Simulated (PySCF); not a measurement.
**Geometry relaxation, with input and output: CH₆FGeP**

CH₆FGeP, SMILES [CH3][GeH]([F])[PH2], computed with PBE0-D3(BJ)/def2-SVPD geometry optimisation, gas phase (PySCF 2.14.0).

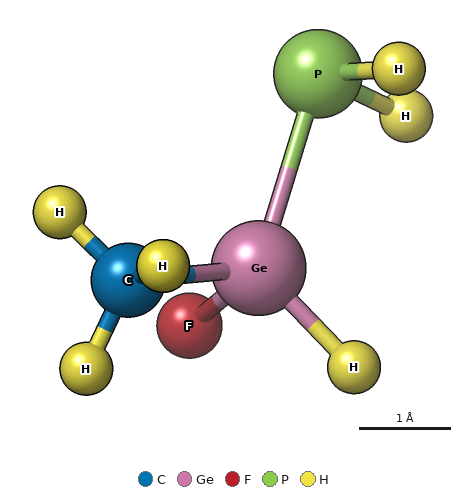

**Figure 1.** The starting structure (ball-and-stick view, seen at a tilt). Sticks mark near contacts.

The input
```
{"job": {"xc": "PBE0", "basis": "def2-SVPD", "d3": "d3bj", "grid": 2, "kind": "geom"}, "charge": 0, "multiplicity": 1}
C      0.250337    -1.627170     0.091138
Ge    -0.522470     0.195779    -0.001792
F     -1.531732     0.281191     1.460236
P      0.986871     1.943543     0.222116
H      0.724097    -1.898532    -0.847146
H      0.996238    -1.666509     0.880708
H     -0.528883    -2.349458     0.314506
H     -1.651652     0.294449    -1.035312
H     -0.007420     2.901807     0.052491
H      1.284614     1.924900    -1.136945
```

The first line tells a small driver script what to run in PySCF; the rest is the geometry in Å.

Machine: 1 CPU thread, shared host.

Command:
```bash
OMP_NUM_THREADS=1 python <driver script> task.json out
```

What the program printed
```
step   0  E = -2558.96627010  max force = 0.019670
step   1  E = -2558.96987265  max force = 0.006764
step   2  E = -2558.97023219  max force = 0.002584
step   3  E = -2558.97029164  max force = 0.000387
step   4  E = -2558.97030970  max force = 0.000454
step   5  E = -2558.97032598  max force = 0.000664
step   6  E = -2558.97034412  max force = 0.000652
step   7  E = -2558.97036380  max force = 0.000667
step   8  E = -2558.97038038  max force = 0.000638
step   9  E = -2558.97039513  max force = 0.000371
optimisation converged
```

Trajectory as extended XYZ (Å, eV, eV/Å), 10 frames, from step=0 to step=9
```
10
Properties=species:S:1:pos:R:3:forces:R:3 step=0 energy=-69633.01899
C     0.2503   -1.6272    0.0911   -0.1047   1.0115  -0.0667
Ge   -0.5225    0.1958   -0.0018   -0.2650  -0.9114   0.4643
F    -1.5317    0.2812    1.4602    0.2048   0.1165   0.1019
P     0.9869    1.9435    0.2221    0.3080  -0.6510   0.8385
H     0.7241   -1.8985   -0.8471    0.2063  -0.1092  -0.4218
H     0.9962   -1.6665    0.8807    0.2796   0.0084   0.2971
H    -0.5289   -2.3495    0.3145   -0.4236  -0.1741   0.0615
H    -1.6517    0.2944   -1.0353    0.1321   0.1353  -0.3423
H    -0.0074    2.9018    0.0525   -0.6183   0.5937  -0.0598
H     1.2846    1.9249   -1.1369    0.2807  -0.0196  -0.8728
10
Properties=species:S:1:pos:R:3:forces:R:3 step=1 energy=-69633.11702
C     0.3717   -1.5373    0.0266   -0.0853  -0.2546   0.1405
Ge   -0.6190    0.1224    0.0971    0.1880   0.0561  -0.3478
F    -1.5135    0.1209    1.6160   -0.0698  -0.0206   0.0723
P     0.8318    1.9185    0.2675   -0.1009   0.1999  -0.1321
H     0.8530   -1.6988   -0.9488   -0.0527   0.0978  -0.0064
H     1.1432   -1.5622    0.8091   -0.0341   0.0240  -0.0128
H    -0.3353   -2.3622    0.2066    0.0842  -0.0168  -0.0250
H    -1.6804    0.2227   -1.0237    0.0018   0.0187   0.1460
H    -0.2032    2.8960    0.0848    0.1158  -0.0808   0.0113
H     1.1507    1.8796   -1.1351   -0.0471  -0.0237   0.1540
10
Properties=species:S:1:pos:R:3:forces:R:3 step=2 energy=-69633.12680
C     0.3686   -1.5525    0.0311   -0.0717  -0.0702   0.0637
Ge   -0.6061    0.1232    0.0867    0.1329  -0.0160  -0.0789
F    -1.5070    0.1222    1.6060   -0.0352  -0.0038   0.0494
P     0.8283    1.9369    0.2658   -0.0222   0.0278  -0.0111
H     0.8456   -1.7015   -0.9474    0.0065   0.0370  -0.0171
H     1.1401   -1.5744    0.8124    0.0015   0.0215  -0.0073
H    -0.3316   -2.3821    0.2075    0.0139   0.0140  -0.0187
H    -1.6806    0.2300   -1.0111   -0.0348   0.0153   0.0164
H    -0.2043    2.9068    0.0785   -0.0019  -0.0237  -0.0064
H     1.1460    1.8909   -1.1294    0.0111  -0.0019   0.0100
10
Properties=species:S:1:pos:R:3:forces:R:3 step=3 energy=-69633.12842
C     0.3662   -1.5571    0.0331   -0.0199  -0.0181   0.0058
Ge   -0.5981    0.1227    0.0858    0.0173  -0.0083   0.0085
F    -1.5013    0.1224    1.6075    0.0052   0.0067   0.0074
P     0.8273    1.9433    0.2647   -0.0017  -0.0038   0.0194
H     0.8429   -1.6960   -0.9474    0.0158   0.0042  -0.0007
H     1.1382   -1.5776    0.8135    0.0061   0.0042  -0.0032
H    -0.3333   -2.3872    0.2042   -0.0052   0.0057  -0.0110
H    -1.6829    0.2355   -1.0019   -0.0126   0.0080   0.0016
H    -0.2145    2.8991    0.0675   -0.0177   0.0028  -0.0120
H     1.1545    1.8944   -1.1269    0.0126  -0.0015  -0.0158
10
Properties=species:S:1:pos:R:3:forces:R:3 step=4 energy=-69633.12891
C     0.3652   -1.5596    0.0332    0.0011   0.0142  -0.0173
Ge   -0.5946    0.1229    0.0884   -0.0180  -0.0128   0.0234
F    -1.4955    0.1245    1.6126    0.0186   0.0061  -0.0044
P     0.8249    1.9478    0.2645   -0.0023   0.0003   0.0128
H     0.8443   -1.6927   -0.9473    0.0097  -0.0043   0.0054
H     1.1369   -1.5821    0.8137    0.0002  -0.0049   0.0029
H    -0.3357   -2.3893    0.1986   -0.0073  -0.0002  -0.0051
H    -1.6850    0.2401   -0.9938   -0.0021   0.0010   0.0003
H    -0.2238    2.8939    0.0550   -0.0059   0.0043  -0.0102
H     1.1622    1.8940   -1.1250    0.0060  -0.0037  -0.0077
10
Properties=species:S:1:pos:R:3:forces:R:3 step=5 energy=-69633.12935
C     0.3642   -1.5608    0.0321    0.0208   0.0288  -0.0273
Ge   -0.5921    0.1231    0.0941   -0.0341  -0.0028   0.0189
F    -1.4856    0.1268    1.6229    0.0204   0.0008  -0.0056
P     0.8205    1.9537    0.2644   -0.0062   0.0048   0.0002
H     0.8481   -1.6866   -0.9472    0.0006  -0.0071   0.0071
H     1.1342   -1.5883    0.8143   -0.0079  -0.0119   0.0084
H    -0.3388   -2.3901    0.1883   -0.0042  -0.0053   0.0000
H    -1.6890    0.2439   -0.9817    0.0025  -0.0054   0.0023
H    -0.2343    2.8891    0.0345    0.0078   0.0037  -0.0061
H     1.1719    1.8887   -1.1217    0.0002  -0.0056   0.0020
10
Properties=species:S:1:pos:R:3:forces:R:3 step=6 energy=-69633.12985
C     0.3635   -1.5600    0.0294    0.0333   0.0319  -0.0252
Ge   -0.5915    0.1238    0.1041   -0.0335   0.0126   0.0048
F    -1.4696    0.1281    1.6416    0.0144  -0.0075  -0.0028
P     0.8127    1.9618    0.2633   -0.0087   0.0045  -0.0139
H     0.8550   -1.6753   -0.9475   -0.0081  -0.0055   0.0051
H     1.1288   -1.5971    0.8159   -0.0143  -0.0139   0.0118
H    -0.3420   -2.3898    0.1709    0.0002  -0.0084   0.0033
H    -1.6978    0.2465   -0.9622    0.0025  -0.0105   0.0079
H    -0.2452    2.8858    0.0009    0.0184   0.0033  -0.0007
H     1.1850    1.8757   -1.1166   -0.0043  -0.0066   0.0097
10
Properties=species:S:1:pos:R:3:forces:R:3 step=7 energy=-69633.13038
C     0.3634   -1.5557    0.0248    0.0343   0.0195  -0.0121
Ge   -0.5941    0.1253    0.1198   -0.0189   0.0292  -0.0121
F    -1.4456    0.1260    1.6717    0.0017  -0.0155   0.0016
P     0.8009    1.9721    0.2595   -0.0075  -0.0005  -0.0252
H     0.8659   -1.6548   -0.9482   -0.0124  -0.0008   0.0012
H     1.1201   -1.6077    0.8189   -0.0155  -0.0094   0.0106
H    -0.3439   -2.3876    0.1442    0.0050  -0.0077   0.0039
H    -1.7157    0.2464   -0.9307   -0.0023  -0.0120   0.0145
H    -0.2541    2.8849   -0.0501    0.0225   0.0028   0.0047
H     1.2021    1.8507   -1.1099   -0.0070  -0.0056   0.0130
10
Properties=species:S:1:pos:R:3:forces:R:3 step=8 energy=-69633.13083
C     0.3644   -1.5480    0.0196    0.0194  -0.0012   0.0042
Ge   -0.6006    0.1274    0.1364    0.0010   0.0328  -0.0221
F    -1.4215    0.1192    1.7042   -0.0107  -0.0164   0.0041
P     0.7893    1.9798    0.2525   -0.0012  -0.0065  -0.0245
H     0.8777   -1.6294   -0.9491   -0.0087   0.0041  -0.0021
H     1.1108   -1.6146    0.8222   -0.0088   0.0002   0.0050
H    -0.3420   -2.3839    0.1164    0.0075  -0.0036   0.0020
H    -1.7406    0.2427   -0.8944   -0.0078  -0.0079   0.0176
H    -0.2554    2.8874   -0.1032    0.0159   0.0019   0.0068
H     1.2168    1.8188   -1.1046   -0.0066  -0.0034   0.0090
10
Properties=species:S:1:pos:R:3:forces:R:3 step=9 energy=-69633.13124
C     0.3661   -1.5407    0.0167   -0.0017  -0.0149   0.0121
Ge   -0.6080    0.1289    0.1455    0.0129   0.0191  -0.0189
F    -1.4112    0.1110    1.7221   -0.0129  -0.0088   0.0052
P     0.7847    1.9799    0.2454    0.0048  -0.0080  -0.0113
H     0.8849   -1.6115   -0.9497   -0.0006   0.0059  -0.0026
H     1.1065   -1.6124    0.8245    0.0006   0.0079  -0.0010
H    -0.3364   -2.3813    0.1022    0.0062   0.0007  -0.0007
H    -1.7608    0.2380   -0.8710   -0.0093  -0.0011   0.0127
H    -0.2478    2.8926   -0.1304    0.0036   0.0008   0.0039
H     1.2210    1.7950   -1.1054   -0.0037  -0.0016   0.0006
```

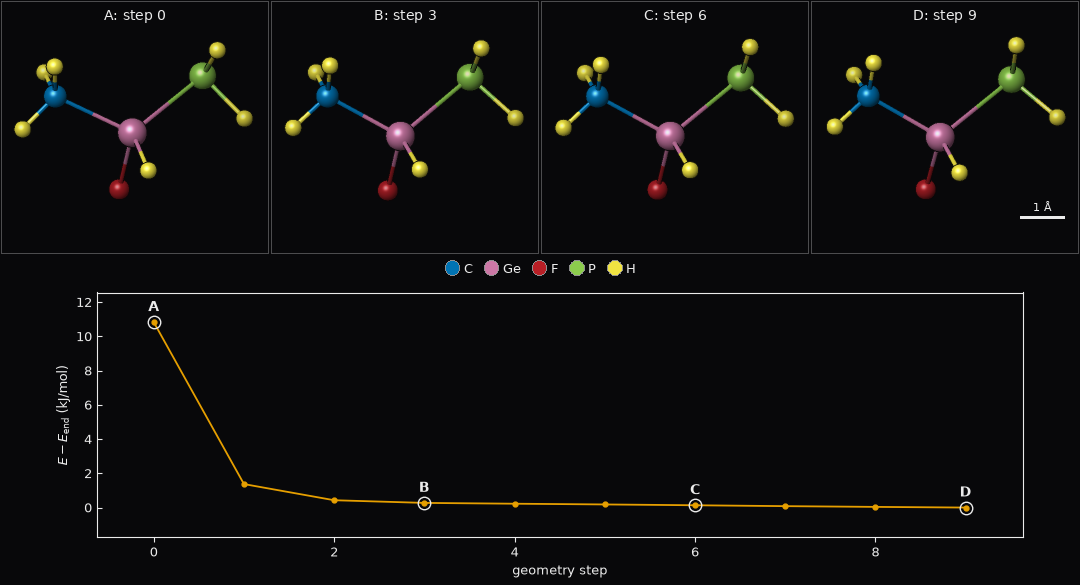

**Figure 2.** Frames of the relaxation (ball-and-stick view, seen at a tilt) above the curves, on which the letters mark them (steps are counted from 0).

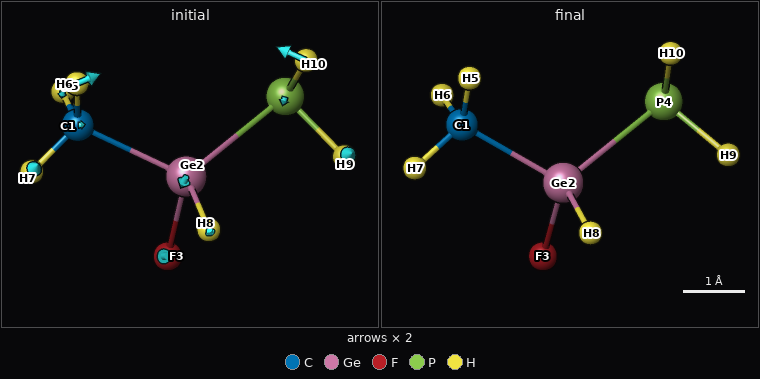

**Figure 3.** Before (left) and after (right) the relaxation, at one scale (ball-and-stick view, seen at a tilt). The teal arrows give the displacements, magnified 2 times. H10 moves most after the best rigid fit: 0.28 Å. By element the largest moves are H 0.28 Å, F 0.18 Å, Ge 0.14 Å, P 0.09 Å, C 0.07 Å. Among the contacts that change: C1–Ge2 1.982 → 1.937 Å, P4–H10 1.391 → 1.431 Å, C1–H5 1.086 → 1.099 Å, Ge2–F3 1.779 → 1.769 Å. Among the angles that change: F3–Ge2–H8 97.6° → 104.4°, P4–Ge2–H8 119.7° → 114.9°, C1–Ge2–F3 103.1° → 106.2°. After 9 geometry steps the energy has fallen by 10.8 kJ/mol. The largest force component goes from 1 to 0.019 eV/Å. (Atoms are counted from 1 in the order of the input.)

Summary

```json
{"quantity": "outcome", "value": "converged"}
{"quantity": "total energy", "value": "−2558.970395 hartree"}
{"quantity": "dipole moment", "value": "2.86 D"}
{"quantity": "point group", "value": "C1"}
{"quantity": "wall time", "value": "1.8 min"}
{"quantity": "peak memory", "value": "0.61 GiB"}
```

Hardware used: one thread of Arm Neoverse V1. The machine was shared with other jobs.
